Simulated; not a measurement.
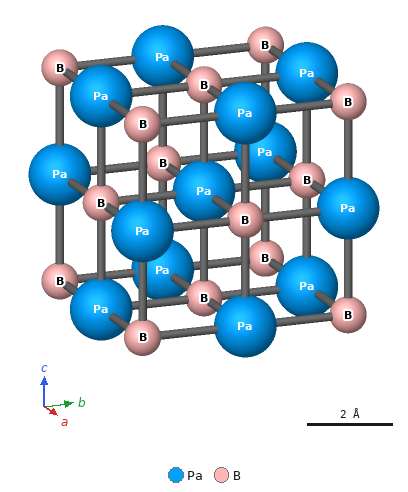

**Figure 1.** The structure as given in the input (ball-and-stick view of the cell 4 times as large as that of the calculation, set on its symmetry axes, seen slightly off an axis).

# Single-point calculation of PaB

System: PaB (Fm-3m, 2 atoms in the cell).
Method: DFT, PBE, plane waves, PAW, spin-orbit coupling.

The structure was built on a prototype by a generator; it need not be a known phase. The run did not end well.

## The input
```yaml
crystal:
  lattice:
    - [0.0, 2.6159684928, 2.6159684928]
    - [2.6159684928, 0.0, 2.6159684928]
    - [2.6159684928, 2.6159684928, 0.0]
  atoms:
    - { symbol: Pa, position: [0.5, 0.5, 0.5] }
    - { symbol: B, position: [0.0, 0.0, 0.0] }
basis:
  ecutwfc: 420
  ecutrho_ratio: 4
kpoints:
  mp_grid: { grid: [8, 8, 8] }
hamiltonian:
  xc: pbe
scf:
  occupations: { method: gaussian, width: 0.05 }
  lower_state_search: full
output:
  forces: true
  stress: true
  write_density: true
  write_potential: true
  elf: true
  volumetric_format: npy
magnetization:
  noncollinear: true
  spin_orbit: true
```

Hardware: 4 threads of AMD EPYC (Zen 3), 64 GiB of memory available, shared host.

Run as:
```bash
dft run input.yaml --threads 4 --pin off --max-ram 9216MiB --backend cpu --events-out ev --progress --plain --runs-dir out
```

## Log
```
band count auto-derived: 36 (N_el = 16.0; filled up to band 16; 24 by the electrons, moments and atoms)
the run goes by scf.lower_state_search full: where its kind and settings allow, a search for a lower-energy state can add stability tests and further SCF calculations, which can take many times as long as the SCF (see the manual's entry of the key); standard usually adds fewer, off none
Engine: dft, x86_64-unknown-linux-gnu
Pseudopotentials: kind: paw_fr
Pseudopotential: Pa, paw_fr, valence charge 13, recommended cutoff 420 eV (normal), Pa.paw#standard-fr
Pseudopotential: B, paw_fr, valence charge 3, recommended cutoff 420 eV (normal), B.paw#standard-fr
Functional definition: PBE
  parameter kappa = 0.804
  parameter beta = 0.06672455060314922
  exchange = pbe_x(kappa = kappa, mu = beta*pi^2/3)
  correlation = pbe_c(beta = beta)
non-collinear run that drives no moment, with spin-orbit: no starting moment large enough to seed its density (crystal.atoms[].spin), no starting occupations that ask for one, no magnetisation constraint and no magnetic field, so the semilocal B_xc is pinned to zero
Crystal: 2 atoms, lattice volume = 35.804 Å³
Basis set: ecut = 420 eV, 725 PW (Γ), exchange–correlation on 50×50×50 points (8 copies of the dense FFT grid, shifted against one another)
Bands: 36, of which v1, the nominal top of the filled ones, is band 16 counted from 1 (15 counted from 0)
Symmetry: 48 space group operations + 48 with time reversal
Magnetic group: BNS 225.117 (UNI 1619), of the structure as read, at distance tolerance 3.3e-5 Å
k-points: 29 of 512
Projection manifold: j_resolved (fully-relativistic pseudo-atomic orbitals)
Non-local potential: Pa, projectors of the file, l = 0: 3, l = 1: 4, l = 2: 4, l = 3: 6
Non-local potential: B, projectors of the file, l = 0: 2, l = 1: 4, l = 2: 2
PAW form: soft (Blöchl's): semilocal exchange-correlation on the pseudo side does not see the compensation charge
PAW one-centre angular grid: Pa, 590 points (default); XC on 96 Gauss nodes
PAW one-centre angular grid: B, 110 points (default); XC on 64 Gauss nodes
Initial density: superposition of atomic densities (chi_scale 0.1, normalization cell, long waves kept (reshape's long-wave potential 0.00 eV rms))
Initial wavefunctions: pseudopotential atomic-orbital guess
Functional: x = pbe(κ = 0.804, μ = 0.2195149727645171), c = pbe(β = 0.06672455060314922)
SCF iter   1: F=—  HF=-13884.867540 eV  |F-HF|=—  |Δ(HF+E_count)|=         —  Δρ=1.15e-1  dr2=8.42e0  dr2_m=0.00e0 (ungated)  ethr=3.10e-3  |M|=0.00e0 ∫|m|=0.00e0 μB  |m|>n=0.0e0 m-floor=0.0e0 τ_xc=0.0e0  β_m=0.30  ⟨swp⟩=5.0  Hψ=2237  notcnv=0  defer=44
preconditioner: auto → none  [insulator: Δε(μ)=0.067 eV  Ē_g=13.147 eV  σ=0.050 eV  W_gap=0.59  n_scr=8 (ndim 8)  ℏωp=23.2 eV  f_vac=0.000  D(μ)=0.72/eV (n_scr^D=0)  ε∞_Penn≈4.1]
SCF iter   2: F=—  HF=-13882.884964 eV  |F-HF|=—  |Δ(HF+E_count)|=    1.98e0  Δρ=2.28e-2  dr2=2.28e-1  dr2_m=0.00e0 (ungated)  ethr=3.10e-3  |M|=0.00e0 ∫|m|=0.00e0 μB  |m|>n=0.0e0 m-floor=0.0e0 τ_xc=0.0e0  β_m=0.28  ⟨swp⟩=2.9  Hψ=1005  notcnv=0  defer=408
SCF iter   3: F=—  HF=-13882.849063 eV  |F-HF|=—  |Δ(HF+E_count)|=   3.59e-2  Δρ=1.43e-2  dr2=4.44e-2  dr2_m=0.00e0 (ungated)  ethr=1.42e-3  |M|=0.00e0 ∫|m|=0.00e0 μB  |m|>n=0.0e0 m-floor=0.0e0 τ_xc=0.0e0  β_m=0.64  ⟨swp⟩=2.1  Hψ=574  notcnv=0  defer=408
SCF iter   4: F=—  HF=-13882.863441 eV  |F-HF|=—  |Δ(HF+E_count)|=   1.44e-2  Δρ=1.35e-2  dr2=8.22e-2  dr2_m=0.00e0 (ungated)  ethr=2.77e-4  |M|=0.00e0 ∫|m|=0.00e0 μB  |m|>n=0.0e0 m-floor=0.0e0 τ_xc=0.0e0  β_m=0.49  ⟨swp⟩=2.9  Hψ=755  notcnv=0  defer=404
SCF iter   5: F=—  HF=-13882.851289 eV  |F-HF|=—  |Δ(HF+E_count)|=   1.22e-2  Δρ=8.46e-3  dr2=3.29e-2  dr2_m=0.00e0 (ungated)  ethr=2.77e-4  |M|=0.00e0 ∫|m|=0.00e0 μB  |m|>n=0.0e0 m-floor=0.0e0 τ_xc=0.0e0  β_m=0.71  ⟨swp⟩=2.5  Hψ=478  notcnv=0  defer=404
SCF iter   6: F=—  HF=-13882.844565 eV  |F-HF|=—  |Δ(HF+E_count)|=   6.72e-3  Δρ=1.51e-4  dr2=5.20e-6  dr2_m=0.00e0 (ungated)  ethr=2.06e-4  |M|=0.00e0 ∫|m|=0.00e0 μB  |m|>n=0.0e0 m-floor=0.0e0 τ_xc=0.0e0  β_m=0.78  ⟨swp⟩=2.6  Hψ=545  notcnv=0  defer=404
SCF iter   7: F=—  HF=-13882.844570 eV  |F-HF|=—  |Δ(HF+E_count)|=   5.03e-6  Δρ=1.17e-4  dr2=5.82e-6  dr2_m=0.00e0 (ungated)  ethr=3.25e-8  |M|=0.00e0 ∫|m|=0.00e0 μB  |m|>n=0.0e0 m-floor=0.0e0 τ_xc=0.0e0  β_m=0.78  ⟨swp⟩=2.5  Hψ=780  notcnv=0  defer=404
SCF iter   8: F=-13882.844569 eV  HF=-13882.844569 eV  |F-HF|=1.25e-8  |Δ(HF+E_count)|=   1.04e-6  Δρ=5.87e-6  dr2=1.52e-8  dr2_m=0.00e0 (ungated)  ethr=6.25e-10  |M|=0.00e0 ∫|m|=0.00e0 μB  |m|>n=0.0e0 m-floor=0.0e0 τ_xc=0.0e0  ⟨swp⟩=12.6  Hψ=4025  notcnv=0
SCF 1 converged in 8 iterations: F = -13882.844569 eV  dr2 = 1.52e-8
  greatest PAW one-centre occupation: 0.985 electrons in one spin orbital (limit 2), on the Pa atom at site 0 (counted from 0), in its partial waves of l = 0
Symmetry: 1 space group operations
k-points: 512
Projection manifold: j_resolved (fully-relativistic pseudo-atomic orbitals)
Initial density: read from a saved state, or passed on in memory by an earlier SCF of this step, an earlier step, the calling program or the single point that the run made first
iter 1 solved again at ethr=2.91e-8 eV; its pass at ethr=3.10e-3 eV (dr2=4.66e-6 eV) is discarded
SCF iter   1: F=—  HF=-13882.844569 eV  |F-HF|=—  |Δ(HF+E_count)|=         —  Δρ=5.33e-6  dr2=1.23e-8  dr2_m=2.66e-14 (ungated)  ethr=2.91e-8  |M|=1.30e-7 ∫|m|=5.03e-7 μB  |m|>n=0.0e0 m-floor=0.0e0 τ_xc=0.0e0  β_m=0.30  ⟨swp⟩=4.1  Hψ=140762  notcnv=0
preconditioner: auto → none  [metal: Δε(μ)=0.044 eV  Ē_g=9.744 eV  σ=0.050 eV  W_gap=0.47  n_scr=8 (ndim 8)  ℏωp=21.5 eV  f_vac=0.000  D(μ)=1.51/eV (n_scr^D=14)]
SCF iter   2: F=-13882.844569 eV  HF=-13882.844569 eV  |F-HF|=7.42e-10  |Δ(HF+E_count)|=   1.08e-8  Δρ=1.98e-6  dr2=1.33e-9  dr2_m=2.50e-15 (ungated)  ethr=7.68e-11  |M|=1.48e-10 ∫|m|=2.79e-8 μB  |m|>n=0.0e0 m-floor=0.0e0 τ_xc=0.0e0  ⟨swp⟩=2.9  Hψ=32948  notcnv=0
SCF 2 converged in 2 iterations: F = -13882.844569 eV  dr2 = 1.33e-9
Step cancelled. What follows is not a result of the run: it is the report of the last solve that finished, which converged after 2 SCF iterations.
Magnetization: |M| = 0.0000 μB,  M = (+0.0000, +0.0000, -0.0000) μB
Absolute magnetization: 0.0000 μB (∫|m|, with the PAW one-centre terms)
  site 0: m = (+0.0000, +0.0000, -0.0000) μB, |m| = 0.0000 μB  (R = 1.08 Å)
  site 1: m = (+0.0000, -0.0000, +0.0000) μB, |m| = 0.0000 μB  (R = 1.08 Å)
Free energy (F): -13882.844569 eV
Harris-Foulkes:  -13882.844569 eV  (|F-HF|=7.42e-10)
Internal energy: -13882.842686 eV  (E = F + TS)
E sigma→0 (E₀):  -13882.843628 eV
Entropy (-TS):   -0.001883 eV (-0.942 meV/atom)
Fermi energy:    15.212055 eV
--- Per-component energies (eV) ---
  E_band       = 28.920119
  E_kinetic    = 293.211673
  E_local      = -362.209085  (includes V_loc(G=0)·N_el)
  E_nonlocal   = 193.976575
  E_hartree    = 110.456729
  E_xc         = -267.837826
  E_vxc        = -216.912900  (∫ρ·V_xc dr)
  E_paw        = -12610.404124  (= ΣΔE_a)
  E_vpaw       = -100.059427  (= ΣTr[D̂ρ^β])
  E_aug_tail   = 0.000000  (compensation charges beyond the density's cutoff)
  E_ewald      = -1240.036627
  E_smearing   = -0.001883  (= −TS)
  E_closure    = 0.000000  (closes the sum)
  Σ components = -13882.844569   (vs F -13882.844569, Δ=0.00e0)
End of that report.
Error: SIGTERM received: cancelled by the caller after 15 completed passes of a stability check
```

## What the run reported

| quantity | value |
| --- | --- |
| outcome | stopped at the time limit |
| space group (tolerance 0.01 Å) | Fm-3m (225) |
| wall time | 64 s (CPU time 4.2 min) |
| peak memory | 1.9 GiB |

## Diagnosis

Settings chosen away from the usual ones: scf.lower_state_search = "full". The run was cut off by its time limit, so the output is incomplete. Warnings of the run: cancelled by the caller after 15 completed passes of a stability check.
